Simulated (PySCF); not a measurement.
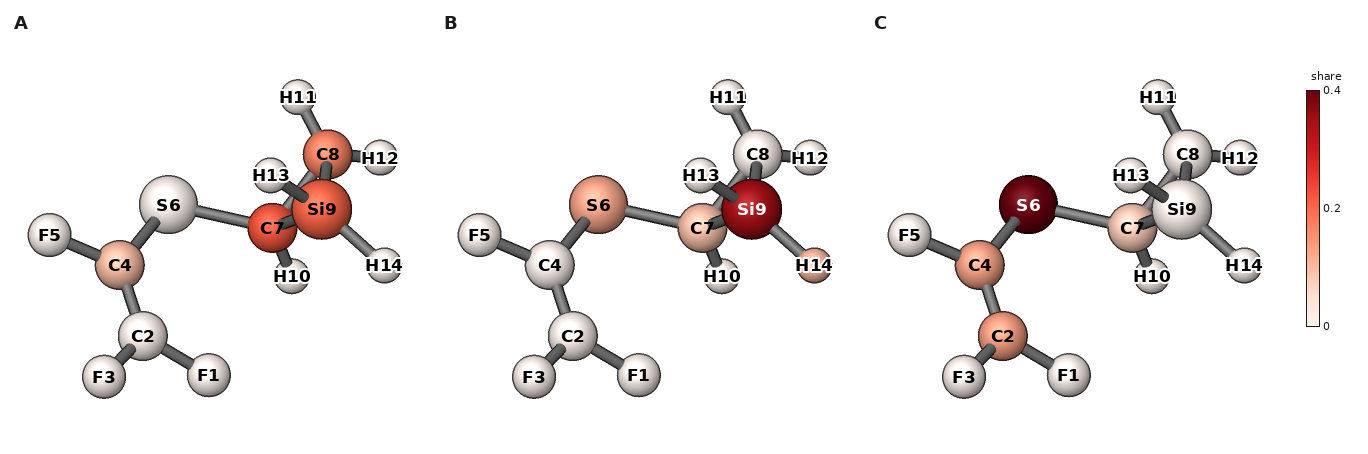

Each panel colours the atoms by their Löwdin share in one orbital (up to four of the largest shares; other atoms are shown as zero). The geometry was computed by an optimisation with GFN2-xTB. No frequency run is at hand to confirm it as a minimum. Level of theory: CAM-B3LYP/def2-SVPD (PySCF 2.14.0).

### The panels show the HOMO−1, HOMO, LUMO, in some order. Which is which?

A: HOMO−1, −8.84 eV; C7 0.22, Si9 0.21, C8 0.17, C4 0.10
B: LUMO, 0.41 eV; Si9 0.35, S6 0.12, H14 0.10, C7 0.09
C: HOMO, −7.84 eV; S6 0.40, C2 0.13, C4 0.13, C7 0.07

The geometry is semi-empirical. Around Si such bond lengths and angles can be off by a tenth of an ångström or more and by several degrees, and values that hang on the shape move with them.

The TDDFT CAM-B3LYP/def2-SVPD run behind this (14 atoms in its input) took 2.2 min (wall time) on one thread of Arm Neoverse N1, with a peak memory of 1.1 GiB. The host was shared with other jobs, which can slow a run.
